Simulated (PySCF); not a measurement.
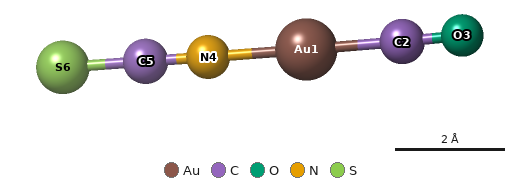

This is the input geometry for a relaxation of AuC2NSO. The picture is a ball-and-stick view, seen at a tilt.

The start comes from GFN2-xTB.

Computed with PySCF, PBE0-D3(BJ)/def2-SVP geometry optimisation, gas phase.

```xyz
6

Au    0.0137    0.0104    0.7879
C     0.0097    0.0164    2.5997
O    -0.0057    0.0050    3.7339
N     0.0104   -0.0044   -1.0646
C    -0.0053   -0.0112   -2.2467
S    -0.0230   -0.0162   -3.8101
```

**Where does the relaxation end?**

C2 moves most after the best rigid fit: 0.10 Å. By element the largest moves are C 0.10 Å, O 0.10 Å, S 0.09 Å, N 0.06 Å, Au 0.02 Å. Some distances before and after: Au1–N4 1.853 → 1.938 Å, Au1–C2 1.812 → 1.889 Å, C5–S6 1.563 → 1.587 Å, N4–C5 1.182 → 1.191 Å. The energy falls by 4.68 kcal/mol in 4 geometry steps. Largest force component: 2.2 eV/Å at the start, 0.0074 eV/Å at the end.

Final geometry:

```xyz
6

Au    0.0088    0.0064    0.8120
C     0.0067    0.0120    2.7010
O     0.0013    0.0110    3.8330
N     0.0074   -0.0034   -1.1260
C    -0.0047   -0.0091   -2.3166
S    -0.0194   -0.0169   -3.9033
```

After the run, drawn alike:

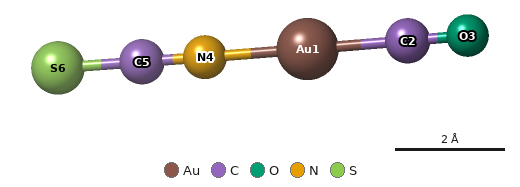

Run time: the PBE0-D3(BJ)/def2-SVP geometry optimisation behind this (6 atoms in its input) took 34 s (wall time) on one thread (processor not recorded).
